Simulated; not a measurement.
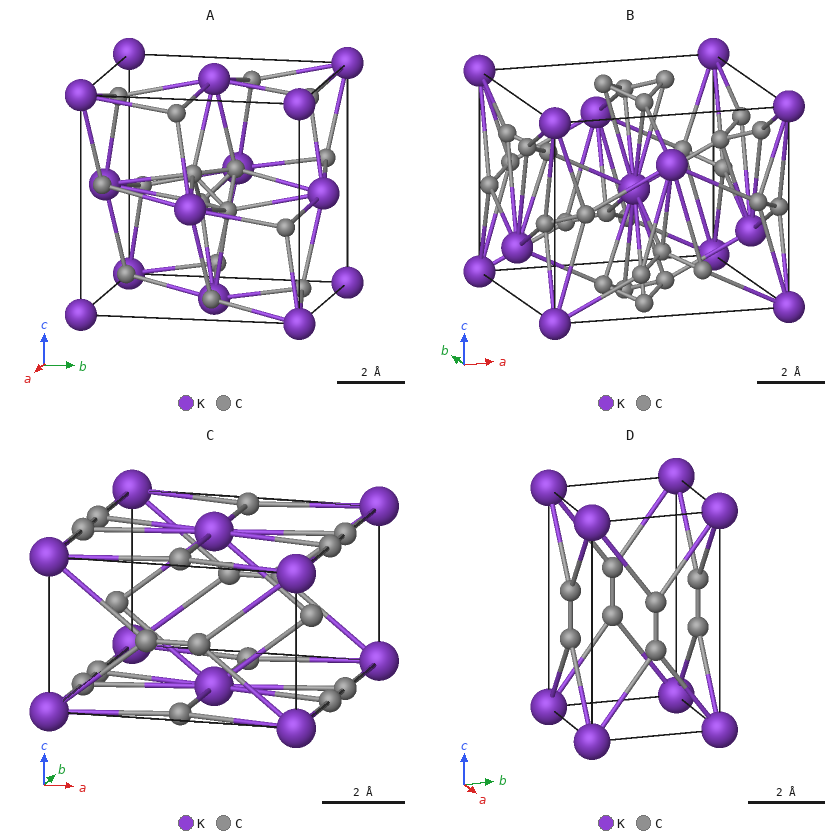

Four structures of KC$_{4}$, each relaxed to rest (conventional cells in solid outline, small ones repeated, each panel with its own scale). Method: DFT PBE, scalar-relativistic, plane waves, PAW, without spin polarisation.

Name the structure in each panel.

Answer. A: 20 atoms a cell on a face-centred cubic lattice, F-43m; B: 20 atoms a cell on a body-centred tetragonal lattice, I4_1/amd; C: 10 atoms a cell on a base-centred orthorhombic lattice, Cmmm; D: 5 atoms a cell on a primitive tetragonal lattice, P4/mmm.

Rank them by energy, lowest first.

Answer. B, then C (+350 meV/atom), D (+479 meV/atom) and A (+701 meV/atom), energies at zero smearing.

Collect the results in a table.

Answer.
| panel | structure | E − E(lowest) (meV/atom) | volume (Å³/atom) | gap (eV) |
| --- | --- | --- | --- | --- |
| B | I4_1/amd | 0 | 17.2 | metal |
| C | Cmmm | 350 | 17.9 | metal |
| D | P4/mmm | 479 | 15.3 | metal |
| A | F-43m | 701 | 15.3 | metal |

Some of these may be structure types tried for this composition rather than known phases, and the most stable form need not be among them. Gaps are taken on the k-mesh or band path of each run.

Timing: 4 timed runs behind this (PBE cell relaxation; inputs of 5 to 10 atoms) took 21 s to 2 min of wall time each, on one thread of Arm Neoverse V1 or Arm Neoverse V2. Launch command of the longest: `dft run input.yaml --threads 1 --pin off --max-ram 2560MiB --backend cpu --events-out ev --progress --plain --runs-dir out`. The hosts were shared, and the program was a development build.
